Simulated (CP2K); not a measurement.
# NO+ (nitrosonium) at Pade/SZV-MOLOPT-SR-GTH (core potential)

Aim: the vertical singlet–triplet gap of NO+ (nitrosonium) at Pade/SZV-MOLOPT-SR-GTH (core potential), from 2 runs. 

The results are computed with CP2K 2026.2.

12 further runs of the same task are left out: 10 that didn't finish, 2 set aside as unsound or not needed.

### 1 The system as given

NO+: 2 atoms, total charge +1, spin state singlet. SMILES: `N#[O+]`. Geometry: the measured bond length.

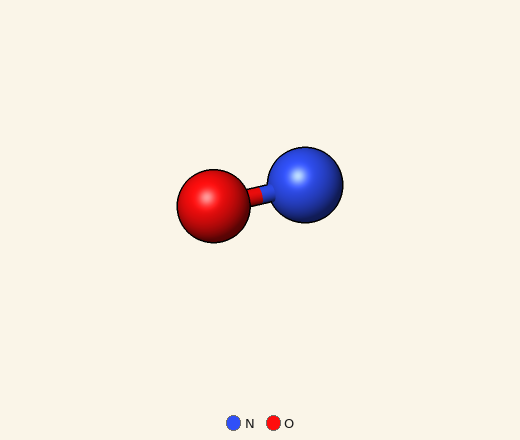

Viewed from a chosen angle; nitrogen blue, oxygen red.

### 2 The energy at Pade/SZV-MOLOPT-SR-GTH (core potential)

Contents of run.inp:

```
&GLOBAL
   PROJECT_NAME run
   RUN_TYPE ENERGY
   PRINT_LEVEL MEDIUM
&END

&FORCE_EVAL
   METHOD QUICKSTEP
   &DFT
      BASIS_SET_FILE_NAME BASIS_MOLOPT
      POTENTIAL_FILE_NAME GTH_POTENTIALS
      CHARGE 1
      # Quickstep
      &QS
         METHOD GPW
         EPS_DEFAULT 1.0E-10
      &END
      &MGRID
         CUTOFF 400
         REL_CUTOFF 50
         NGRIDS 4
      &END
      &POISSON
         PERIODIC NONE
         POISSON_SOLVER MULTIPOLE
      &END
      # SCF settings
      &SCF
         SCF_GUESS ATOMIC
         EPS_SCF 1.0E-06
         MAX_SCF 150
         ADDED_MOS 10
         &DIAGONALIZATION
            ALGORITHM STANDARD
         &END
         &MIXING
            METHOD BROYDEN_MIXING
            ALPHA 0.3
            NBUFFER 4
         &END
      &END
      &XC
         &XC_FUNCTIONAL PADE
         &END
      &END
      &PRINT
         &MOMENTS
            PERIODIC F
            REFERENCE COM
            MAX_MOMENT 1
         &END
         &MO ON
            ENERGIES T
            OCCUPATION_NUMBERS T
            NDIGITS 6
            &EACH
               QS_SCF 0
            &END
            ADD_LAST NUMERIC
         &END
         &HIRSHFELD OFF
         &END
      &END
   &END
   # structure
   &SUBSYS
      # box in angstrom
      &CELL
         ABC 7 7 8.1
         PERIODIC NONE
      &END
      &COORD
         UNIT bohr
         N      0.0000000     0.0000000     0.0000000
         O      0.0000000     0.0000000     2.0091946
      &END
      &TOPOLOGY
         &CENTER_COORDINATES
         &END
      &END
      &KIND N
         BASIS_SET SZV-MOLOPT-SR-GTH-q5
         POTENTIAL GTH-PADE-q5
      &END
      &KIND O
         BASIS_SET SZV-MOLOPT-SR-GTH-q6
         POTENTIAL GTH-PADE-q6
      &END
   &END
&END
```

On the command line:

```bash
$ OMP_NUM_THREADS=1 cp2k.psmp run.inp > run.out
```

Standard output:

```text
CP2K| version string:                                       CP2K version 2026.2
[...]
 GLOBAL| Method name                                                        CP2K
[...]
 GLOBAL| Run type                                                         ENERGY
[...]
 *** WARNING in qs_environment.F:2210 :: More added MOs requested than     ***
 *** available. The full set of unoccupied MOs will be used. Use           ***
 *** 'ADDED_MOS -1' to always use all available MOs and to get rid of this ***
[...]
 DFT| Spin restricted Kohn-Sham (RKS) calculation                            RKS
 DFT| Multiplicity                                                             1
[...]
 DFT| Charge                                                                   1
[...]
 FUNCTIONAL| PADE:
 QS| Method:                                                                 GPW
[...]
 QS| Density cutoff [a.u.]:                                                200.0
[...]
 QS| Relative density cutoff [a.u.]:                                        25.0
[...]
                             - Atoms:                                          2
[...]
                             - Spherical basis functions:                      8
[...]
 Number of electrons:                                                         10
[...]
     1 NoMix/Diag. 0.30E+00    0.1     0.76987125       -24.9164998608 -2.49E+01
[...]
    14 Broy./Diag. 0.30E+00    0.2     0.00000091       -25.1018578399 -1.37E-05
  *** SCF run converged in    14 steps ***
[...]
  Overlap energy of the core charge distribution:               0.00000195557064
  Self energy of the core charge distribution:                -65.39948178286207
  Core Hamiltonian energy:                                     16.03874606705412
  Hartree energy:                                              29.30202799261548
  Exchange-correlation energy:                                 -5.04315207228543
  Total energy:                                               -25.10185783990726
[...]
                     Mulliken Population Analysis
 #  Atom  Element  Kind  Atomic population                           Net charge
       1     N        1          4.241830                              0.758170
       2     O        2          5.758170                              0.241830
 # Total charge                             10.000000                  1.000000
[...]
  Dipole moment [Debye]
    X=  0.5771812E-11 Y=  0.5762928E-11 Z= -0.7913124E+00  Total=      0.7913124
 ENERGY| Total FORCE_EVAL ( QS ) energy [hartree]            -25.101857839907261
[...]
```

Run time: 3.6 s. Hardware: 1 thread of Arm Neoverse V1, shared host; peak memory 0.55 GiB.

### 3 The triplet

Contents of molecule.xyz:

```xyz
2

N      0.000000     0.000000     0.000000
O      0.000000     0.000000     1.063220
```

Contents of gas.inp:

```
&GLOBAL
  PROJECT_NAME gas
  RUN_TYPE ENERGY
  PRINT_LEVEL MEDIUM
&END GLOBAL
&FORCE_EVAL
  METHOD Quickstep
  &DFT
    BASIS_SET_FILE_NAME BASIS_MOLOPT
    POTENTIAL_FILE_NAME GTH_POTENTIALS
    CHARGE 1
    MULTIPLICITY 3
    UNRESTRICTED_KOHN_SHAM T
    &QS
      METHOD GPW
      EPS_DEFAULT 1.0E-10
    &END QS
    &MGRID
      CUTOFF 400
      REL_CUTOFF 50
      NGRIDS 4
    &END MGRID
    &POISSON
      PERIODIC NONE
      POISSON_SOLVER MULTIPOLE
    &END POISSON
    &SCF
      SCF_GUESS ATOMIC
      EPS_SCF 1.0E-06
      MAX_SCF 40
      &OT
        MINIMIZER CG
        PRECONDITIONER FULL_SINGLE_INVERSE
        LINESEARCH 3PNT
      &END OT
      &OUTER_SCF
        EPS_SCF 1.0E-06
        MAX_SCF 10
      &END OUTER_SCF
    &END SCF
    &XC
      &XC_FUNCTIONAL PADE
      &END XC_FUNCTIONAL
    &END XC
    &PRINT
      &MOMENTS
        PERIODIC F
        REFERENCE COM
        MAX_MOMENT 1
      &END MOMENTS
      &MO_CUBES
        NLUMO 1
        NHOMO -1
        WRITE_CUBE F
      &END MO_CUBES
      &HIRSHFELD OFF
      &END HIRSHFELD
    &END PRINT
  &END DFT
  &SUBSYS
    &CELL
      ABC 7 7 8.1
      PERIODIC NONE
    &END CELL
    &TOPOLOGY
      COORD_FILE_NAME molecule.xyz
      COORD_FILE_FORMAT XYZ
      &CENTER_COORDINATES
      &END CENTER_COORDINATES
    &END TOPOLOGY
    &KIND N
      BASIS_SET SZV-MOLOPT-SR-GTH-q5
      POTENTIAL GTH-PADE-q5
    &END KIND
    &KIND O
      BASIS_SET SZV-MOLOPT-SR-GTH-q6
      POTENTIAL GTH-PADE-q6
    &END KIND
  &END SUBSYS
&END FORCE_EVAL
```

On the command line:

```bash
$ OMP_NUM_THREADS=1 cp2k.psmp gas.inp > gas.out
```

Standard output:

```text
CP2K| version string:                                       CP2K version 2026.2
[...]
 GLOBAL| Method name                                                        CP2K
[...]
 GLOBAL| Run type                                                         ENERGY
[...]
 DFT| Spin unrestricted (spin-polarized) Kohn-Sham calculation               UKS
 DFT| Multiplicity                                                             3
[...]
 DFT| Charge                                                                   1
[...]
 FUNCTIONAL| PADE:
 QS| Method:                                                                 GPW
[...]
 QS| Density cutoff [a.u.]:                                                200.0
[...]
 QS| Relative density cutoff [a.u.]:                                        25.0
[...]
                             - Atoms:                                          2
[...]
                             - Spherical basis functions:                      8
[...]
 Number of electrons:                                                          6
[...]
     1 OT CG       0.64E-01    0.3     0.19626168       -24.5070741553 -2.45E+01
[...]
     6 OT CG       0.59E-01    0.4     0.00000088       -24.8995402264 -2.30E-12
  *** SCF run converged in     6 steps ***
[...]
  Overlap energy of the core charge distribution:               0.00000195557009
  Self energy of the core charge distribution:                -65.39948178286207
  Core Hamiltonian energy:                                     16.73715289572543
  Hartree energy:                                              28.89006759106796
  Exchange-correlation energy:                                 -5.12728088592123
  Total energy:                                               -24.89954022641982
[...]
                     Mulliken Population Analysis
 #  Atom  Element  Kind  Atomic population (alpha,beta) Net charge  Spin moment
       1     N        1         2.843232     1.362240     0.794528     1.480993
       2     O        2         3.156768     2.637760     0.205472     0.519007
 # Total charge and spin        6.000000     4.000000     1.000000     2.000000
[...]
  Dipole moment [Debye]
    X=  0.7623850E-05 Y= -0.4380066E-05 Z= -0.1649780E+01  Total=      1.6497804
[...]
 HOMO - LUMO gap [eV] :    2.642341
 ENERGY| Total FORCE_EVAL ( QS ) energy [hartree]            -24.899540226419816
[...]
```

Wall time 35 s (1 thread of Arm Neoverse V1, shared host); peak memory 0.42 GiB.

### 4 Outcome

At Pade/SZV-MOLOPT-SR-GTH (core potential):

```
                                        quantity         value
                           singlet: total energy  -25.10186 Eh
                            singlet: HOMO energy     -26.06 eV
                            singlet: LUMO energy     -19.93 eV
                          singlet: HOMO–LUMO gap       6.13 eV
                           triplet: total energy  -24.89954 Eh
     triplet: HOMO energy (highest over α and β)     -20.11 eV
                                   triplet: ⟨S²⟩         2.005
vertical energy of the triplet above the singlet      5.505 eV
```

At this shape the triplet lies 5.51 eV (127 kcal/mol) above the singlet. In a minimal basis such a difference can be off by several eV, whatever the method.
